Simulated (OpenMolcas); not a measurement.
**A ladder of methods for C2H7AlO (SMILES [CH3][Al]([CH3])[OH])**

C2H7AlO has 11 atoms, charge 0, and is taken as a singlet. SMILES: `[CH3][Al]([CH3])[OH]`. The shape is that of a PBE0-D4/def2-TZVP optimisation.

Each level gives the vertical ionisation energy (to the doublet cation) (eV). The values are calculated.

```json
{"level": "HF/cc-pVDZ", "kind": "Hartree–Fock", "program": "OpenMolcas", "value (eV)": "9.26"}
{"level": "SVWN5/cc-pVDZ", "kind": "LDA", "program": "OpenMolcas", "value (eV)": "9.41"}
{"level": "PBE/cc-pVDZ", "kind": "GGA", "program": "OpenMolcas", "value (eV)": "9.26"}
{"level": "M06-L/cc-pVDZ", "kind": "meta-GGA", "program": "OpenMolcas", "value (eV)": "9.46"}
{"level": "TPSS/cc-pVDZ", "kind": "meta-GGA", "program": "OpenMolcas", "value (eV)": "9.29"}
{"level": "B3LYP/cc-pVDZ", "kind": "global hybrid", "program": "OpenMolcas", "value (eV)": "9.58"}
{"level": "BHLYP/cc-pVDZ", "kind": "global hybrid", "program": "OpenMolcas", "value (eV)": "9.78"}
{"level": "M06-2X/cc-pVDZ", "kind": "hybrid meta-GGA", "program": "OpenMolcas", "value (eV)": "9.87"}
```

The values span 9.26 to 9.87 eV.

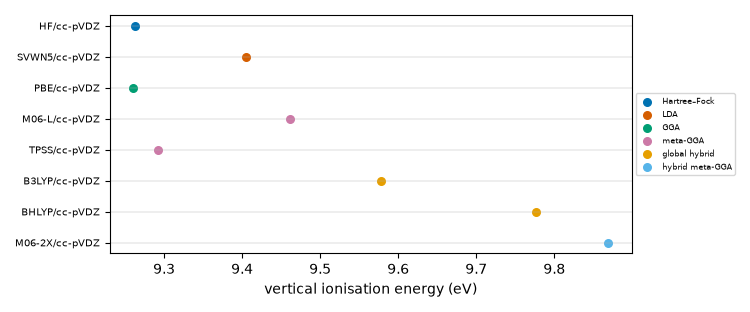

The values of the table, level by level.

Cost: 16 timed runs behind this (inputs of 11 atoms) needed 8.1 to 82 s of wall time each (median 60 s), on one thread of AMD EPYC 7R43 (Zen 3) or AMD EPYC 9R45 (Zen 5). Launch command of the longest: `pymolcas mol.inp > mol.log`. The hosts were shared with other jobs.
